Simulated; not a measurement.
**CH₄BSSi (charge +1): molecular dynamics (part 3 of 5)**

CH₄BSSi, charge +1, SMILES B1C=[SiH][SH+]1; RHF/6-31G*. It belongs to a series of runs on one base structure; here: dynamics from the start.

Geometry of the input (Å):
```
B  -0.9100  0.5837  -0.3830
C  0.3340  1.1605  0.2048
Si 1.1607  -0.3217  0.3381
S  -0.3168  -1.2768  -0.9562
H  -2.0347  0.8657  -0.5596
H  0.4981  2.1574  0.5642
H  2.2542  -1.0590  0.9527
H  -0.9855  -2.1098  -0.1609
```

**Log, continued**
```
md step   251: t =   251.00 fs  T =  1215.7 K  F+E_penalty+E_count = -20436.08690927 eV  E_kin = 0.942886 eV  conserved = -20435.28517185 eV  (26 SCF iters)
md step   252: t =   252.00 fs  T =  1295.7 K  F+E_penalty+E_count = -20436.15457117 eV  E_kin = 1.004929 eV  conserved = -20435.29211138 eV  (25 SCF iters)
md step   253: t =   253.00 fs  T =  1338.7 K  F+E_penalty+E_count = -20436.18952690 eV  E_kin = 1.038259 eV  conserved = -20435.29511634 eV  (25 SCF iters)
md step   254: t =   254.00 fs  T =  1284.6 K  F+E_penalty+E_count = -20436.14196476 eV  E_kin = 0.996293 eV  conserved = -20435.29088560 eV  (25 SCF iters)
md step   255: t =   255.00 fs  T =  1197.0 K  F+E_penalty+E_count = -20436.06717914 eV  E_kin = 0.928328 eV  conserved = -20435.28535083 eV  (25 SCF iters)
md step   256: t =   256.00 fs  T =  1170.8 K  F+E_penalty+E_count = -20436.04457850 eV  E_kin = 0.908017 eV  conserved = -20435.28428479 eV  (25 SCF iters)
md step   257: t =   257.00 fs  T =  1228.6 K  F+E_penalty+E_count = -20436.09140959 eV  E_kin = 0.952839 eV  conserved = -20435.28752897 eV  (26 SCF iters)
md step   258: t =   258.00 fs  T =  1314.9 K  F+E_penalty+E_count = -20436.16061740 eV  E_kin = 1.019819 eV  conserved = -20435.29106101 eV  (26 SCF iters)
md step   259: t =   259.00 fs  T =  1360.5 K  F+E_penalty+E_count = -20436.19659592 eV  E_kin = 1.055126 eV  conserved = -20435.29309781 eV  (25 SCF iters)
md step   260: t =   260.00 fs  T =  1326.5 K  F+E_penalty+E_count = -20436.16846985 eV  E_kin = 1.028767 eV  conserved = -20435.29269305 eV  (25 SCF iters)
md step   261: t =   261.00 fs  T =  1232.6 K  F+E_penalty+E_count = -20436.08960816 eV  E_kin = 0.955988 eV  conserved = -20435.28790143 eV  (25 SCF iters)
md step   262: t =   262.00 fs  T =  1169.4 K  F+E_penalty+E_count = -20436.03494033 eV  E_kin = 0.906930 eV  conserved =
md step   493: t =   493.00 fs  T =   816.3 K  F+E_penalty+E_count = -20435.52033734 eV  E_kin = 0.633078 eV  conserved = -20435.28609272 eV  (25 SCF iters)
md step   494: t =   494.00 fs  T =   697.5 K  F+E_penalty+E_count = -20435.42005714 eV  E_kin = 0.540922 eV  conserved = -20435.27894038 eV  (26 SCF iters)
md step   495: t =   495.00 fs  T =   732.0 K  F+E_penalty+E_count = -20435.45114882 eV  E_kin = 0.567685 eV  conserved = -20435.28418999 eV  (26 SCF iters)
md step   496: t =   496.00 fs  T =   837.9 K  F+E_penalty+E_count = -20435.54113938 eV  E_kin = 0.649806 eV  conserved = -20435.29307413 eV  (25 SCF iters)
md step   497: t =   497.00 fs  T =   870.3 K  F+E_penalty+E_count = -20435.56372954 eV  E_kin = 0.674973 eV  conserved = -20435.29160444 eV  (26 SCF iters)
md step   498: t =   498.00 fs  T =   832.5 K  F+E_penalty+E_count = -20435.52765564 eV  E_kin = 0.645649 eV  conserved = -20435.28596014 eV  (26 SCF iters)
md step   499: t =   499.00 fs  T =   808.2 K  F+E_penalty+E_count = -20435.50706350 eV  E_kin = 0.626841 eV  conserved = -20435.28524405 eV  (26 SCF iters)
these checks for a lower state are left out or cut short: stability, starts, cluster_reference, orbital_swaps, neighbouring_geometries, increment
811 factors; integrals over basis functions are off by at most 5.8e-4 eV
mean field -20435.51855572 eV, -750.9914552306 hartree, gradient 2.3e-6 eV, S^2 0.000000; 0 other end points of the search recorded, 0 dependent functions left out
the calculation of the forces begins
reference -20435.51855572 eV, -750.9914552306 hartree; 22, 22 occupied and 54, 54 virtual orbitals, 811 factors
md step   500: t =   500.00 fs  T =   823.1 K  F+E_penalty+E_count = -20435.51855572 eV  E_kin = 0.638326 eV  conserved = -20435.28631539 eV  (26 SCF iters)
```

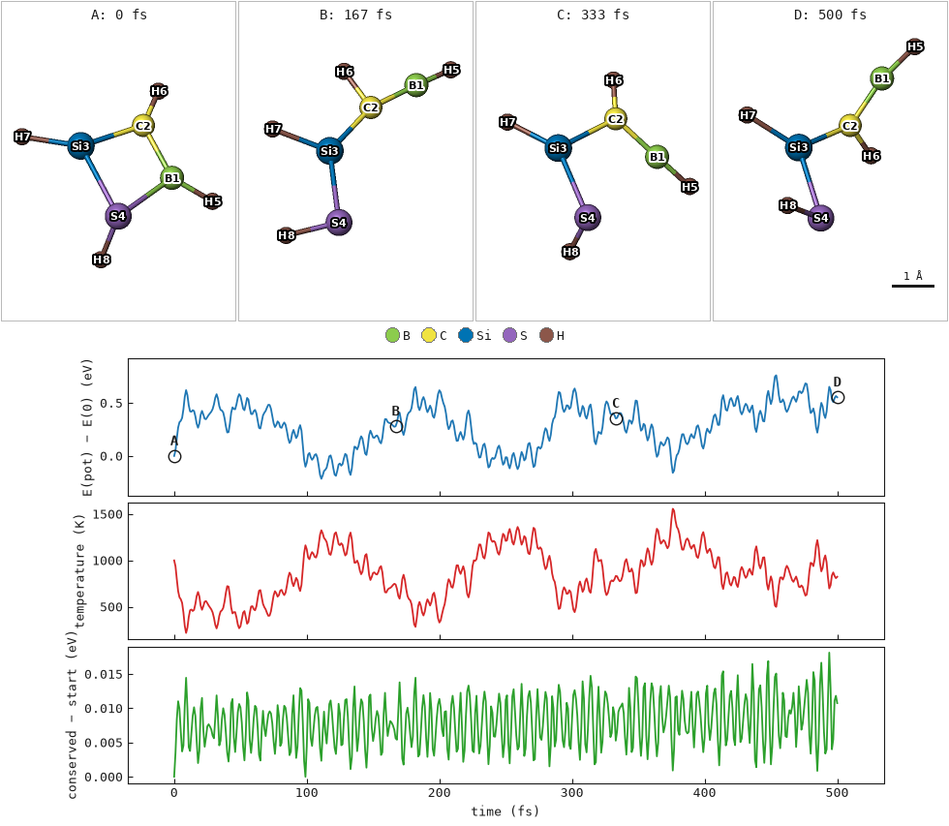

**Figure 1.** Frames of the molecular dynamics (ball-and-stick, seen at a tilt) above the curves, on which the letters mark them. The trajectory kept here has 501 frames over 500 fs. The temperature starts at 1000 K, ranges from 218 to 1556 K and averages 943 K over the second half. The potential energy ends 0.554 eV above its first value. The conserved quantity stays within 0.018 eV. After an unweighted best fit of the last frame on the first, the root-mean-square displacement is 1.46 Å.

```
Total energy: -20435.51855572 eV, -750.9914552306 hartree
Atom 0 at    -0.603239     2.105237     0.234417 Å, force    -0.375284     0.157028    -0.831922 eV/Å
Atom 1 at    -0.259431     0.810246     0.616591 Å, force    -1.253786     1.912560     1.840234 eV/Å
Atom 2 at     0.895194    -0.212257    -0.063717 Å, force     2.604900    -0.033656    -0.801038 eV/Å
Atom 3 at    -0.014422    -1.808142    -0.900320 Å, force     1.995584    -1.228858    -2.329426 eV/Å
Atom 4 at    -1.047342     3.020017    -0.363610 Å, force     0.357401     0.066894     0.636593 eV/Å
Atom 5 at    -1.061605     0.346241     1.183047 Å, force    -0.157403    -0.118517    -0.113311 eV/Å
Atom 6 at     2.384386     0.115957    -0.244992 Å, force    -1.487346    -0.413179    -0.013486 eV/Å
Atom 7 at     1.018160    -1.920080    -1.887960 Å, force    -1.684066    -0.342272     1.612355 eV/Å
Dipole moment:     0.239880     0.765775     0.021238 e Å
Checks for a lower state left out: stability, starts, cluster_reference, orbital_swaps, neighbouring_geometries, increment
```

**Trajectory as extended XYZ (Å, eV, eV/Å), 54 of the 501 frames kept, from step=0 to step=500**
```
8
Properties=species:S:1:pos:R:3:forces:R:3 step=0 time_fs=0.0 energy=-20436.07263 temperature=1000.0
B    -0.9100    0.5837   -0.3830   -0.0031   0.0011   0.0000
C     0.3340    1.1605    0.2048   -0.0074   0.0061   0.0020
Si    1.1607   -0.3217    0.3381    0.0070  -0.0029   0.0001
S    -0.3168   -1.2768   -0.9562   -0.0052  -0.0028  -0.0019
H    -2.0347    0.8657   -0.5596    0.0086  -0.0062   0.0018
H     0.4981    2.1574    0.5642    0.0014  -0.0011  -0.0017
H     2.2542   -1.0590    0.9527   -0.0013   0.0003   0.0014
H    -0.9855   -2.1098   -0.1609    0.0000   0.0055  -0.0017
8
Properties=species:S:1:pos:R:3:forces:R:3 step=9 time_fs=9.0 energy=-20435.45130 temperature=217.6
B    -0.9045    0.6344   -0.3975    0.7580   0.2389   1.0017
C     0.3728    1.2222    0.3053   -1.9766  -1.7634  -2.2208
Si    1.1267   -0.3071    0.3167    1.1344  -0.9684   0.1418
S    -0.3034   -1.3237   -0.9566    0.8480   2.4581  -1.5959
H    -2.0670    0.8447   -0.5850    0.7478   0.0985  -0.0087
H     0.4986    2.2737    0.3886    0.3787   0.2775   0.7979
H     2.1567   -1.3582    0.6987   -0.5091   1.3804   0.1582
H    -0.8568   -2.0981   -0.1382   -1.3812  -1.7216   1.7258
8
Properties=species:S:1:pos:R:3:forces:R:3 step=19 time_fs=19.0 energy=-20435.76637 temperature=610.8
B    -0.8310    0.7012   -0.3481   -2.9769  -0.1211  -1.2667
C     0.3197    1.2176    0.2917    2.4144  -0.4352   0.7600
Si    1.1020   -0.3019    0.2890    0.7692  -0.6777   0.1915
S    -0.2968   -1.3547   -0.9538    0.5024   1.4424  -0.9991
H    -1.9354    0.9550   -0.6878    0.3154  -0.1805   0.1121
H     0.6381    2.1481    0.6989   -0.3640   0.4645   0.0249
H     2.2112   -1.1209    0.7740    0.0293   0.3413   0.1684
H    -0.8595   -2.1418   -0.1047   -0.6898  -0.8337   1.0089
8
Properties=species:S:1:pos:R:3:forces:R:3 step=28 time_fs=28.0 energy=-20435.65460 temperature=471.9
B    -0.8840    0.7593   -0.3537    0.2169   0.6955  -0.2524
C     0.3695    1.1967    0.3040   -1.7670  -0.3730  -0.0857
Si    1.1037   -0.3136    0.2712    0.3493   0.0361   0.3389
S    -0.2945   -1.3672   -0.9532   -0.6367  -0.7270   0.8175
H    -1.9363    1.0206   -0.8046    0.0203  -0.2105   0.2577
H     0.4973    2.0472    0.9339    0.2243   0.5697  -0.3048
H     2.2802   -0.7026    0.9518    0.8584  -0.9624   0.2157
H    -0.9332   -2.1741   -0.0147    0.7344   0.9717  -0.9868
8
Properties=species:S:1:pos:R:3:forces:R:3 step=38 time_fs=38.0 energy=-20435.71627 temperature=555.6
B    -0.9355    0.8627   -0.3814    0.9870  -0.1499   0.4803
C     0.3254    1.1765    0.3294   -1.2537  -0.1862  -0.6258
Si    1.1386   -0.3347    0.2739    0.5914   0.5596   0.7305
S    -0.2913   -1.3785   -0.9557   -0.7014  -1.1240   1.7062
H    -2.0198    0.9713   -0.7817   -0.1401   0.1628  -0.0655
H     0.4806    2.1251    0.8038    0.3469   0.0671   0.0523
H     2.4084   -0.7257    0.9768   -0.8327  -0.2561  -0.6937
H    -0.9576   -2.1018    0.0676    1.0026   0.9267  -1.5843
8
Properties=species:S:1:pos:R:3:forces:R:3 step=47 time_fs=47.0 energy=-20435.58489 temperature=385.1
B    -0.9520    0.9477   -0.3936   -0.4897  -0.9739  -0.0629
C     0.2338    1.1660    0.3363    3.2418  -0.4578   0.4509
Si    1.1693   -0.3357    0.2875   -1.3751  -0.1940  -0.6567
S    -0.2834   -1.3908   -0.9517   -0.2457  -0.4630   0.9796
H    -2.0296    1.0145   -0.7424   -0.8423   0.2811  -0.5524
H     0.6443    2.1052    0.6094   -0.2035   0.6918   0.5656
H     2.3753   -1.1098    0.7256   -0.5599   0.8753  -0.0135
H    -0.9174   -2.1065    0.0184    0.4745   0.2406  -0.7108
8
Properties=species:S:1:pos:R:3:forces:R:3 step=57 time_fs=57.0 energy=-20435.61915 temperature=430.1
B    -1.0176    0.9775   -0.4071    2.9953  -0.2440   1.5603
C     0.3082    1.1623    0.3596   -2.1216  -0.0269  -1.4358
Si    1.1509   -0.3345    0.2786   -1.9873   0.1474  -0.8553
S    -0.2714   -1.4045   -0.9381    0.2469   0.9477  -0.9134
H    -2.0429    1.2205   -0.8892   -0.2201  -0.0889  -0.0933
H     0.5647    2.1408    0.7030    0.2450   0.1985   0.2965
H     2.3006   -1.0743    0.6003    1.2241  -0.1962   0.6267
H    -0.7995   -2.2597   -0.1221   -0.3822  -0.7375   0.8143
8
Properties=species:S:1:pos:R:3:forces:R:3 step=66 time_fs=66.0 energy=-20435.75268 temperature=607.5
B    -0.9377    0.9926   -0.3439   -0.8173   0.7307  -0.7850
C     0.2972    1.1821    0.3220    0.5912  -0.5263   0.9626
Si    1.1031   -0.3423    0.2545    0.2567   0.3736   0.2932
S    -0.2646   -1.4152   -0.9301    0.7134   1.2302  -2.1436
H    -1.8963    1.2787   -0.9532   -0.0971  -0.4712   0.2715
H     0.5268    2.0539    0.8903    0.3262   0.5389  -0.1197
H     2.4176   -0.7753    0.7355   -0.2726  -0.1331  -0.0585
H    -0.6351   -2.3694   -0.1922   -0.7006  -1.7428   1.5795
8
Properties=species:S:1:pos:R:3:forces:R:3 step=75 time_fs=75.0 energy=-20435.76333 temperature=622.6
B    -0.8969    1.0500   -0.3198   -1.9648   0.6743  -0.8379
C     0.3212    1.2031    0.3487    0.3252   0.1120   0.4656
Si    1.0591   -0.3429    0.2356    1.7897   0.5358   1.0936
S    -0.2572   -1.4380   -0.9393    0.1287  -1.8495   0.0446
H    -1.9280    1.0492   -0.9089    0.5325   0.0363   0.4709
H     0.6652    2.0693    0.8674    0.2278   0.3968  -0.0216
H     2.4173   -0.5519    0.8801   -1.0991  -0.5554  -0.6645
H    -0.4762   -2.5000   -0.1161    0.0599   0.6498  -0.5507
8
Properties=species:S:1:pos:R:3:forces:R:3 step=85 time_fs=85.0 energy=-20435.83608 temperature=726.4
B    -0.9329    1.1636   -0.3141    1.0913  -0.0779   1.4564
C     0.3604    1.2577    0.4075   -2.0539   0.0426  -1.9795
Si    1.0351   -0.3247    0.2335   -0.0718  -0.4409   0.0069
S    -0.2417   -1.4956   -0.9599    0.2746  -1.9548   1.3227
H    -2.0003    0.8654   -0.7471    0.6087   0.7288   0.1346
H     0.8760    2.1510    0.6882   -0.0447   0.2701   0.3029
H     2.2330   -0.8833    0.8337    0.0777  -0.0199   0.0312
H    -0.3344   -2.6099   -0.1013    0.1181   1.4520  -1.2751
8
Properties=species:S:1:pos:R:3:forces:R:3 step=94 time_fs=94.0 energy=-20435.81747 temperature=710.1
B    -0.9006    1.2762   -0.2174   -3.0268   0.1287  -0.9516
C     0.3163    1.3287    0.3658    3.8611  -1.3690   0.7075
Si    1.0152   -0.3209    0.2349   -2.2435   0.0681  -0.9638
S    -0.2184   -1.5606   -0.9746    0.2040  -0.9888   1.1266
H    -1.9677    1.1205   -0.6321   -0.2100   0.1448  -0.1716
H     0.9008    2.1743    0.6406    0.1091   0.4683   0.3646
H     2.0397   -1.1366    0.7677    1.1177   0.1470   0.8108
H    -0.2046   -2.7291   -0.2131    0.1885   1.4010  -0.9226
8
Properties=species:S:1:pos:R:3:forces:R:3 step=104 time_fs=104.0 energy=-20436.10868 temperature=1089.1
B    -0.9877    1.4218   -0.1341    2.7905   0.5803   0.5503
C     0.4302    1.3418    0.3257   -3.7645  -0.6390  -1.2706
Si    0.9550   -0.3297    0.2224    1.0321  -0.6361   0.7871
S    -0.1865   -1.6256   -0.9840    0.2937   0.2155   0.2838
H    -2.0575    1.5348   -0.5985    0.0635  -0.1939   0.2499
H     0.8540    2.2186    0.7791    0.4588  -0.1239   0.1393
H     2.1101   -0.9439    0.9962   -0.9088   0.5464  -0.6956
H     0.0980   -2.7840   -0.3821    0.0347   0.2506  -0.0442
8
Properties=species:S:1:pos:R:3:forces:R:3 step=113 time_fs=113.0 energy=-20436.21461 temperature=1242.2
B    -0.9439    1.5952   -0.0433   -0.5056   0.5259  -0.4501
C     0.3800    1.3254    0.2424    0.7478  -0.2844   0.8340
Si    0.9026   -0.3456    0.2160    0.3628   0.4392   0.1864
S    -0.1490   -1.6771   -0.9861   -0.6246   2.1964  -0.5448
H    -2.0286    1.7792   -0.3740   -0.5312   0.0492  -0.0242
H     0.9719    1.9769    0.8811   -0.0954   0.0322  -0.3349
H     2.0732   -0.5934    1.0898   -0.4190  -0.5527  -0.5100
H     0.3850   -2.7206   -0.5381    1.0651  -2.4057   0.8436
8
Properties=species:S:1:pos:R:3:forces:R:3 step=123 time_fs=123.0 energy=-20436.21290 temperature=1246.6
B    -0.9522    1.8381    0.0244    1.1789  -1.1457   0.2198
C     0.3562    1.2807    0.1953   -1.1402   1.8848   0.6409
Si    0.8458   -0.3531    0.2063   -0.7188  -0.7192  -1.0788
S    -0.0945   -1.7359   -0.9796   -1.1229   1.0267  -0.4916
H    -2.0861    2.0758   -0.0436   -0.0509   0.4122  -0.1688
H     1.0959    1.8220    0.7843   -0.2869   0.4486  -0.2418
H     1.9615   -0.7009    0.9751    1.1511  -0.5281   0.7146
H     0.6521   -2.7499   -0.7588    0.9897  -1.3794   0.4057
8
Properties=species:S:1:pos:R:3:forces:R:3 step=132 time_fs=132.0 energy=-20436.21711 temperature=1259.1
B    -0.9553    2.0027    0.0863    1.1771  -1.0183   0.3511
C     0.3144    1.3252    0.2014   -1.1559   0.6994   0.2403
Si    0.8014   -0.3793    0.1876    0.7379   0.5979   0.1974
S    -0.0492   -1.7976   -0.9776    0.0232  -1.4962  -0.8046
H    -1.9912    2.5583    0.1366    0.3191  -0.0911  -0.2512
H     1.0757    2.0282    0.5646   -0.1343  -0.3582  -0.0390
H     1.9602   -0.9483    0.8833   -0.0523   0.5709   0.0586
H     0.9051   -2.7931   -0.9059   -0.9148   1.0957   0.2474
8
Properties=species:S:1:pos:R:3:forces:R:3 step=142 time_fs=142.0 energy=-20435.90812 temperature=877.8
B    -0.9155    2.1435    0.1777   -0.3386   0.8288  -0.1734
C     0.2277    1.3766    0.2248    1.3363  -2.4694  -0.0333
Si    0.7666   -0.3867    0.1686    0.8973   1.6913   0.6011
S    -0.0186   -1.8818   -0.9963    1.6130  -1.1003   0.2340
H    -1.6610    3.0336    0.1436   -0.4416  -0.2193   0.0202
H     1.0388    2.1108    0.3382   -0.0075  -0.4254   0.2104
H     2.0399   -0.8498    0.8822   -1.1650   0.6790  -0.6314
H     1.1352   -2.6876   -0.8214   -1.8939   1.0154  -0.2276
8
Properties=species:S:1:pos:R:3:forces:R:3 step=151 time_fs=151.0 energy=-20435.90123 temperature=870.5
B    -0.8879    2.3012    0.2467    2.0361  -1.9492  -0.5633
C     0.2000    1.3016    0.2458   -2.2303   3.0607  -0.0685
Si    0.7349   -0.3434    0.1516   -0.6436  -0.5644  -0.8725
S     0.0081   -1.9562   -1.0142    1.5582   0.3137   1.2311
H    -1.6021    3.2407    0.1581    0.1481  -0.5317   0.2617
H     1.1012    1.9388    0.3186   -0.1949  -0.2928   0.3242
H     1.9908   -0.5192    0.8186    0.5285  -0.4661   0.0846
H     1.1310   -2.6917   -0.7003   -1.2021   0.4298  -0.3972
8
Properties=species:S:1:pos:R:3:forces:R:3 step=160 time_fs=160.0 energy=-20435.72625 temperature=654.1
B    -0.7589    2.3622    0.2825   -2.9434   2.0261  -0.1020
C     0.0869    1.3310    0.2618    3.4655  -3.3824  -0.0399
Si    0.6943   -0.3076    0.1169   -1.2171  -1.0128  -1.3257
S     0.0467   -2.0090   -1.0108   -1.4457   2.5273   0.2072
H    -1.5483    3.2090    0.3312    0.1088   0.3086  -0.0007
H     1.0808    1.7010    0.5344   -0.1555   0.8707   0.2303
H     1.9923   -0.4433    0.6828    0.6778  -0.2863   0.3831
H     0.9650   -2.8224   -0.6683    1.5097  -1.0513   0.6478
8
Properties=species:S:1:pos:R:3:forces:R:3 step=170 time_fs=170.0 energy=-20435.66389 temperature=587.3
B    -0.7478    2.4624    0.3074    0.1828  -2.1489  -0.0787
C     0.1035    1.2908    0.2882   -1.7241   3.7562   0.4749
Si    0.6427   -0.3104    0.0478    2.3777  -1.6266   0.1783
S     0.0853   -2.0330   -0.9886   -2.8056   2.3469  -1.2265
H    -1.4065    3.4291    0.5263    0.5534  -0.4425  -0.3230
H     0.8449    1.8487    0.9066    0.3483  -0.6142  -0.1125
H     2.0257   -0.5434    0.6076   -1.0498   0.1767  -0.1523
H     0.9190   -2.8436   -0.5232    2.1173  -1.4475   1.2398
8
Properties=species:S:1:pos:R:3:forces:R:3 step=179 time_fs=179.0 energy=-20435.62172 temperature=526.9
B    -0.7511    2.4503    0.3240   -0.5324   1.9789   0.0116
C     0.0791    1.3828    0.3351    2.0168  -4.3118   0.1093
Si    0.6296   -0.3401   -0.0192    0.6342   2.7529   1.4892
S     0.0992   -2.0393   -0.9712   -0.4037  -0.5229  -0.2616
H    -1.0811    3.5478    0.5049   -0.6895  -0.0108  -0.2016
H     0.7645    1.6901    1.1614   -0.2897   0.0152  -0.5467
H     1.8986   -0.6126    0.6950   -0.4801   0.1796  -0.1752
H     1.0481   -2.6717   -0.2682   -0.2557  -0.0812  -0.4251
8
Properties=species:S:1:pos:R:3:forces:R:3 step=189 time_fs=189.0 energy=-20435.55058 temperature=447.6
B    -0.7434    2.4978    0.3340    1.6904  -1.9247  -0.6296
C     0.1018    1.2969    0.3803   -1.6419   2.7247   0.6859
Si    0.6270   -0.3012   -0.0552   -0.7370   0.4644   0.3622
S     0.0989   -2.0555   -0.9624    0.9507  -0.5082   0.5300
H    -1.2040    3.5867    0.3202   -0.0880  -0.5819   0.1208
H     0.7374    1.5308    1.2692   -0.2330  -0.1071  -0.6176
H     1.6958   -0.6096    0.7888    1.3879  -0.3258   0.7194
H     1.1305   -2.6097   -0.2076   -1.3290   0.2586  -1.1711
```

The run behind this (8 atoms in its input) took 8.7 min of wall time on one thread of Arm Neoverse V2. The command was `dft run input.yaml --threads 1 --pin off --max-ram 2048MiB --backend cpu --events-out ev --progress --plain --runs-dir out`. The host was shared with other jobs. The program was a development build.
